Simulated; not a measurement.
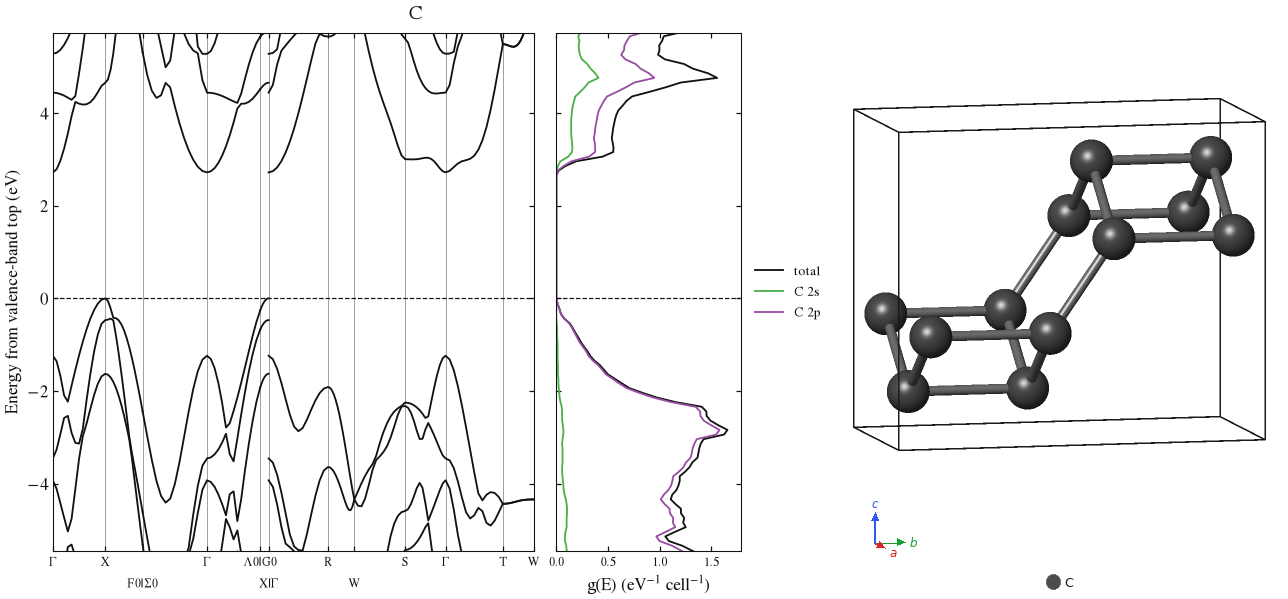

Band structure and density of states, beside the structure. Energies are counted from the top of the valence band. The partial curves are projected on Löwdin-orthogonalised atomic shells.

The material is C, space group Imma, 4 atoms in the cell; a = 3.48 Å, b = 3.48 Å, c = 3.48 Å, α = 137.12°, β = 89.72°, γ = 105.79°.

Level of theory: DFT PBE, scalar-relativistic, plane waves, PAW, no spin polarisation, 10×10×10 k mesh, Gaussian smearing of 0.02 eV.

### Is there a gap? Give its size, its kind and where the band edges lie.

A semiconductor. The gap along this path is 2.72 eV and indirect, from the valence-band top at X to the conduction-band bottom at Γ; the smallest direct gap is 3.96 eV, at Γ.

### What is the character of the states on either side of the gap?

By projected weight, the top eV of the valence band is C 2p almost alone; the bottom eV of the conduction band is C 2p (70 %) and C 2s (30 %).

### How many bands meet at the valence-band top?

The top valence level at X is a single band, not degenerate (spin aside).

### What are the direct gaps at X, Γ and T?

The direct gaps are 4.66 eV at X, 3.96 eV at Γ and 9.93 eV at T.

The structure is an invented one, so it need not be a known or stable phase.

Timing: the PBE single point behind this (4 atoms in its input) took 2.2 min of wall time on one thread of Intel Xeon at 2.5 GHz (Skylake/Cascade Lake), with a peak memory of 0.4 GiB. Command: `dft run input.yaml --threads 1 --pin off --max-ram 2560MiB --backend cpu --events-out ev --progress --plain --runs-dir out`. The host was shared with other jobs. The program was a development build.
